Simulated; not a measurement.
**Geometry relaxation, with input and output: CH6Cl2Si (part 2 of 2)**

The same run, continued: CH6Cl2Si; RKS PBE0-D4/def2-TZVP. The geometry is a transition state displaced along its imaginary mode. The reaction was set up to form Si1–H7 and C2–H6 and to break Si1–C2 and H6–H7 (atoms counted from 1 in the order of the input); sticks are drawn by distance alone.

Geometry of the input (Å):
```
Si -0.4302  0.5904  -0.4338
C  0.9728  -0.5569  0.3203
Cl -1.6409  -0.1913  -1.9330
Cl -1.2134  2.1006  0.7607
H  0.4897  1.3561  -1.2326
H  -0.6909  -0.6617  0.6714
H  -1.4266  -0.4610  0.6202
H  0.9115  -1.3966  1.0412
H  1.6205  0.1882  0.7724
H  1.4076  -0.9677  -0.5867
```

## Trajectory as extended XYZ, continued
```
10
Properties=species:S:1:pos:R:3:forces:R:3 step=6 energy=-34048.86079
Si   -0.0762    0.7743   -0.6469   -0.2132  -0.0541   0.0834
C     1.0748   -0.4256    0.1918    0.2149   0.2082  -0.2016
Cl   -1.4513   -0.1895   -1.8523    0.2045   0.1739   0.1864
Cl   -1.0419    1.9958    0.7128    0.1378  -0.1873  -0.2339
H     0.6744    1.6851   -1.5424    0.0110  -0.0834   0.0689
H    -1.2978   -1.0959    1.1381   -0.7600   0.1478  -0.0061
H    -1.9824   -0.7946    0.9880    0.4904  -0.3359   0.2106
H     0.6849   -1.1692    0.8845   -0.2355   0.1510  -0.0964
H     1.8117    0.1757    0.7303    0.0796   0.0197   0.0258
H     1.6036   -0.9560   -0.6040    0.0703  -0.0399  -0.0371
10
Properties=species:S:1:pos:R:3:forces:R:3 step=7 energy=-34048.95923
Si   -0.0260    0.8107   -0.6856   -0.0838   0.0752  -0.0503
C     1.0943   -0.3881    0.1571    0.2108  -0.1024   0.0573
Cl   -1.4098   -0.1606   -1.8517    0.0779   0.0764   0.0210
Cl   -1.0059    1.9941    0.6772    0.0584  -0.0206  -0.0906
H     0.7546    1.7091   -1.5756   -0.1194  -0.0718   0.0799
H    -1.4131   -1.2063    1.2500   -0.4468   0.0814   0.0011
H    -2.0852   -0.8995    1.0930    0.2897  -0.1904   0.1177
H     0.6296   -1.1064    0.8400   -0.0303   0.2225  -0.1861
H     1.8353    0.1909    0.7161    0.0223  -0.0288   0.0306
H     1.6262   -0.9438   -0.6206    0.0211  -0.0415   0.0195
10
Properties=species:S:1:pos:R:3:forces:R:3 step=8 energy=-34049.00795
Si    0.0225    0.8459   -0.7229   -0.2146  -0.1083   0.1263
C     1.1213   -0.3608    0.1300    0.1899  -0.1481   0.0934
Cl   -1.3684   -0.1363   -1.8637    0.0250   0.0179  -0.0443
Cl   -0.9680    2.0030    0.6484    0.0288   0.0426  -0.0156
H     0.7745    1.7432   -1.6074    0.0655   0.1334  -0.1233
H    -1.5285   -1.3213    1.3656   -0.2721   0.0665  -0.0140
H    -2.1584   -0.9656    1.1598    0.1846  -0.1292   0.0817
H     0.5869   -1.0452    0.7971    0.0388   0.1618  -0.1438
H     1.8651    0.1883    0.7160   -0.0258  -0.0343   0.0005
H     1.6528   -0.9512   -0.6231   -0.0201  -0.0024   0.0392
10
Properties=species:S:1:pos:R:3:forces:R:3 step=9 energy=-34049.03316
Si    0.0574    0.8624   -0.7424    0.0036   0.1299  -0.1130
C     1.1695   -0.3414    0.1056    0.0686  -0.0872   0.0610
Cl   -1.3297   -0.1253   -1.8827    0.0127  -0.0272   0.0084
Cl   -0.9299    2.0166    0.6335    0.0153  -0.0149   0.0229
H     0.7692    1.7918   -1.6470    0.0098  -0.0335   0.0278
H    -1.6725   -1.4146    1.4684   -0.1652   0.0560  -0.0219
H    -2.2587   -1.0174    1.2203    0.1307  -0.0874   0.0543
H     0.5861   -0.9967    0.7562    0.0417   0.0141  -0.0181
H     1.9109    0.1841    0.7155   -0.0625  -0.0008  -0.0402
H     1.6977   -0.9594   -0.6273   -0.0548   0.0510   0.0188
10
Properties=species:S:1:pos:R:3:forces:R:3 step=10 energy=-34049.04377
Si    0.0883    0.8951   -0.7753    0.0461  -0.0194   0.0095
C     1.1754   -0.3233    0.0892    0.0065   0.0017  -0.0029
Cl   -1.2933   -0.1077   -1.9077   -0.0152   0.0171  -0.0227
Cl   -0.8928    2.0380    0.6132   -0.0134   0.0273  -0.0107
H     0.8195    1.8159   -1.6752   -0.0346  -0.0362   0.0362
H    -1.7920   -1.5265    1.5830   -0.0326  -0.0080   0.0120
H    -2.2955   -1.0714    1.2722    0.0202  -0.0041   0.0003
H     0.5793   -0.9706    0.7348   -0.0108   0.0081  -0.0052
H     1.9122    0.1971    0.7048    0.0179   0.0117  -0.0025
H     1.6989   -0.9466   -0.6389    0.0159   0.0017  -0.0141
10
Properties=species:S:1:pos:R:3:forces:R:3 step=11 energy=-34049.04785
Si    0.0974    0.9076   -0.7874    0.0376   0.0100  -0.0142
C     1.1671   -0.3183    0.0861   -0.0113  -0.0113   0.0115
Cl   -1.2828   -0.0678   -1.9452   -0.0193  -0.0066   0.0108
Cl   -0.8823    2.0793    0.5780   -0.0196  -0.0087   0.0082
H     0.8497    1.8136   -1.6777    0.0120   0.0137  -0.0136
H    -1.8554   -1.6097    1.6655   -0.0292   0.0087  -0.0029
H    -2.2523   -1.1008    1.2893    0.0222  -0.0120   0.0068
H     0.5616   -0.9604    0.7287    0.0136   0.0047  -0.0062
H     1.9050    0.2000    0.7032   -0.0034  -0.0012  -0.0024
H     1.6917   -0.9434   -0.6405   -0.0027   0.0026   0.0020
10
Properties=species:S:1:pos:R:3:forces:R:3 step=13 energy=-34049.04924
Si    0.0984    0.9066   -0.7866    0.0156   0.0038  -0.0056
C     1.1723   -0.3175    0.0846   -0.0017  -0.0017   0.0017
Cl   -1.2850   -0.0741   -1.9371   -0.0083  -0.0022   0.0060
Cl   -0.8851    2.0706    0.5834   -0.0088  -0.0049   0.0027
H     0.8440    1.8168   -1.6795    0.0061   0.0041  -0.0044
H    -1.8964   -1.6175    1.6786   -0.0304   0.0217  -0.0139
H    -2.2249   -1.0841    1.2709    0.0236  -0.0249   0.0177
H     0.5698   -0.9611    0.7279    0.0026   0.0018  -0.0019
H     1.9100    0.2020    0.7007    0.0005   0.0002  -0.0022
H     1.6968   -0.9415   -0.6429    0.0008   0.0021  -0.0001
10
Properties=species:S:1:pos:R:3:forces:R:3 step=14 energy=-34049.05064
Si    0.1043    0.9045   -0.7858   -0.0061   0.0115  -0.0088
C     1.1949   -0.3111    0.0756    0.0085  -0.0065   0.0041
Cl   -1.2818   -0.0857   -1.9254    0.0011  -0.0018   0.0046
Cl   -0.8821    2.0571    0.5924    0.0005  -0.0049   0.0009
H     0.8363    1.8222   -1.6830    0.0006  -0.0008   0.0006
H    -1.9913   -1.6322    1.7062   -0.0173   0.0176  -0.0125
H    -2.2375   -1.0790    1.2683    0.0148  -0.0188   0.0138
H     0.6048   -0.9621    0.7232   -0.0015   0.0042  -0.0033
H     1.9328    0.2150    0.6861   -0.0010  -0.0036  -0.0037
H     1.7195   -0.9285   -0.6576    0.0002   0.0031   0.0043
10
Properties=species:S:1:pos:R:3:forces:R:3 step=15 energy=-34049.05117
Si    0.1059    0.9049   -0.7863   -0.0020   0.0029  -0.0021
C     1.2011   -0.3087    0.0726    0.0012  -0.0004   0.0001
Cl   -1.2809   -0.0906   -1.9205    0.0011  -0.0004   0.0008
Cl   -0.8809    2.0518    0.5962    0.0009  -0.0009   0.0001
H     0.8325    1.8252   -1.6851   -0.0013  -0.0001   0.0001
H    -2.0408   -1.6388    1.7199   -0.0034  -0.0035   0.0036
H    -2.2133   -1.0759    1.2611    0.0011   0.0031  -0.0030
H     0.6117   -0.9600    0.7205    0.0007  -0.0002   0.0001
H     1.9390    0.2177    0.6824    0.0011   0.0009   0.0014
H     1.7257   -0.9255   -0.6608    0.0006  -0.0014  -0.0012
10
Properties=species:S:1:pos:R:3:forces:R:3 step=16 energy=-34049.05084 accepted=F
Si    0.1082    0.9037   -0.7855   -0.0037   0.0069  -0.0056
C     1.2121   -0.3058    0.0685   -0.0008   0.0028  -0.0021
Cl   -1.2785   -0.0973   -1.9152    0.0012  -0.0013   0.0042
Cl   -0.8780    2.0457    0.6017    0.0010  -0.0044   0.0002
H     0.8248    1.8289   -1.6875    0.0030  -0.0040   0.0034
H    -2.0954   -1.6444    1.7337   -0.0290   0.1440  -0.1202
H    -2.2075   -1.0738    1.2570    0.0276  -0.1437   0.1200
H     0.6276   -0.9598    0.7183    0.0000  -0.0007   0.0007
H     1.9501    0.2231    0.6760    0.0006   0.0014   0.0013
H     1.7364   -0.9202   -0.6671    0.0001  -0.0010  -0.0017
10
Properties=species:S:1:pos:R:3:forces:R:3 step=17 energy=-34049.05128
Si    0.1079    0.9049   -0.7866   -0.0019  -0.0007   0.0009
C     1.2074   -0.3066    0.0699    0.0018   0.0011  -0.0012
Cl   -1.2790   -0.0938   -1.9178    0.0008   0.0000  -0.0002
Cl   -0.8788    2.0486    0.5987    0.0009   0.0001  -0.0001
H     0.8303    1.8273   -1.6868   -0.0012  -0.0001   0.0003
H    -2.0671   -1.6424    1.7272   -0.0063   0.0127  -0.0099
H    -2.2184   -1.0774    1.2626    0.0050  -0.0125   0.0099
H     0.6205   -0.9593    0.7188   -0.0001  -0.0003   0.0003
H     1.9454    0.2211    0.6785    0.0006   0.0003   0.0005
H     1.7318   -0.9222   -0.6647    0.0004  -0.0005  -0.0004
10
Properties=species:S:1:pos:R:3:forces:R:3 step=18 energy=-34049.05133
Si    0.1086    0.9034   -0.7853    0.0063   0.0038  -0.0039
C     1.2157   -0.3044    0.0668   -0.0031   0.0006  -0.0001
Cl   -1.2776   -0.0995   -1.9136   -0.0008  -0.0008   0.0034
Cl   -0.8767    2.0440    0.6034   -0.0014  -0.0033   0.0006
H     0.8244    1.8289   -1.6874    0.0000  -0.0005   0.0002
H    -2.1033   -1.6439    1.7344   -0.0098   0.0453  -0.0377
H    -2.2183   -1.0764    1.2606    0.0093  -0.0447   0.0372
H     0.6332   -0.9595    0.7173    0.0011  -0.0014   0.0010
H     1.9538    0.2256    0.6734   -0.0008   0.0005  -0.0003
H     1.7399   -0.9180   -0.6696   -0.0007   0.0004  -0.0003
10
Properties=species:S:1:pos:R:3:forces:R:3 step=19 energy=-34049.05136
Si    0.1093    0.9037   -0.7856   -0.0063  -0.0066   0.0063
C     1.2160   -0.3044    0.0668    0.0025   0.0025  -0.0023
Cl   -1.2788   -0.1004   -1.9105    0.0019  -0.0007  -0.0049
Cl   -0.8782    2.0412    0.6042    0.0033   0.0043   0.0008
H     0.8247    1.8292   -1.6880   -0.0018   0.0003   0.0004
H    -2.1059   -1.6421    1.7334   -0.0039   0.0173  -0.0144
H    -2.2148   -1.0755    1.2588    0.0032  -0.0169   0.0140
H     0.6335   -0.9594    0.7174   -0.0003   0.0006  -0.0004
H     1.9541    0.2257    0.6733    0.0007  -0.0005   0.0001
H     1.7401   -0.9179   -0.6698    0.0007  -0.0002   0.0003
10
Properties=species:S:1:pos:R:3:forces:R:3 step=20 energy=-34049.05139
Si    0.1085    0.9024   -0.7843   -0.0009   0.0006  -0.0003
C     1.2178   -0.3041    0.0663    0.0008  -0.0008   0.0006
Cl   -1.2786   -0.1027   -1.9097    0.0000  -0.0003   0.0001
Cl   -0.8772    2.0404    0.6063    0.0000   0.0000   0.0003
H     0.8216    1.8290   -1.6874   -0.0001   0.0002  -0.0002
H    -2.1101   -1.6397    1.7330   -0.0004   0.0002   0.0000
H    -2.2169   -1.0748    1.2568   -0.0002   0.0002  -0.0003
H     0.6369   -0.9600    0.7175    0.0005  -0.0001   0.0000
H     1.9560    0.2267    0.6721    0.0002   0.0001  -0.0002
H     1.7418   -0.9170   -0.6708    0.0002   0.0001   0.0000
10
Properties=species:S:1:pos:R:3:forces:R:3 step=21 energy=-34049.05140
Si    0.1083    0.9014   -0.7833   -0.0003   0.0021  -0.0019
C     1.2206   -0.3037    0.0656   -0.0002  -0.0013   0.0013
Cl   -1.2787   -0.1052   -1.9072   -0.0003  -0.0007   0.0009
Cl   -0.8769    2.0381    0.6086    0.0000  -0.0008   0.0005
H     0.8189    1.8291   -1.6872    0.0005   0.0001   0.0000
H    -2.1177   -1.6377    1.7331    0.0000  -0.0008   0.0008
H    -2.2197   -1.0737    1.2548   -0.0004   0.0011  -0.0011
H     0.6417   -0.9605    0.7176    0.0006   0.0000  -0.0001
H     1.9589    0.2281    0.6704    0.0001   0.0002  -0.0002
H     1.7444   -0.9157   -0.6724    0.0000   0.0002  -0.0001
10
Properties=species:S:1:pos:R:3:forces:R:3 step=22 energy=-34049.05141
Si    0.1081    0.8997   -0.7816    0.0010   0.0008  -0.0003
C     1.2257   -0.3028    0.0642   -0.0003  -0.0013   0.0010
Cl   -1.2791   -0.1105   -1.9022    0.0000   0.0006   0.0010
Cl   -0.8762    2.0335    0.6133   -0.0005  -0.0006  -0.0004
H     0.8143    1.8294   -1.6870   -0.0004  -0.0002  -0.0002
H    -2.1310   -1.6335    1.7333    0.0001   0.0006  -0.0004
H    -2.2254   -1.0719    1.2506   -0.0002  -0.0006   0.0002
H     0.6502   -0.9613    0.7176    0.0004   0.0006  -0.0006
H     1.9642    0.2308    0.6671   -0.0001   0.0001  -0.0002
H     1.7491   -0.9133   -0.6753    0.0000   0.0001   0.0000
```

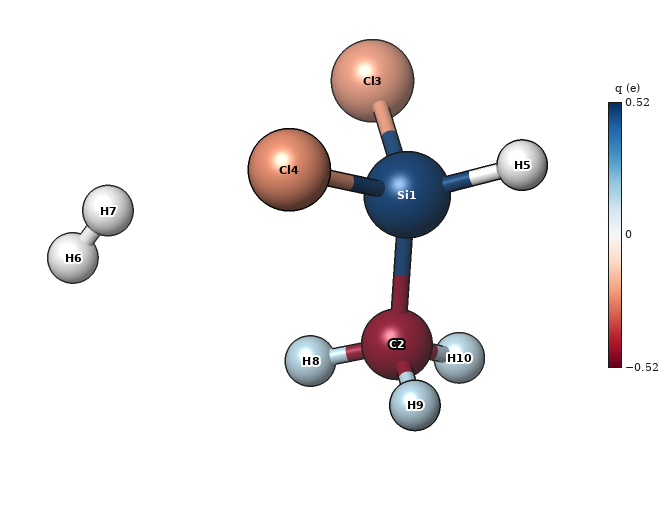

Mulliken charges, as the colour of each atom (ball-and-stick view, seen at a tilt; atoms are numbered from 1 in the order of the input). By element: Si +0.50, C −0.47, Cl −0.24 and H −0.01 to +0.15 e.

## Summary

```csv
quantity,value
outcome,converged
total energy,−34049.0514 eV
mean-field energy,−34048.8498 eV
dispersion energy,−0.2016 eV
SCF solution under orbital rotations,stable
largest force (length of the vector) at the end,0.002 eV/Å
dipole moment,2.01 D
hardware,"4 threads of AMD EPYC, 15 GiB of memory available, shared host"
wall time,24 s (CPU time 85 s)
peak memory,0.5 GiB
```
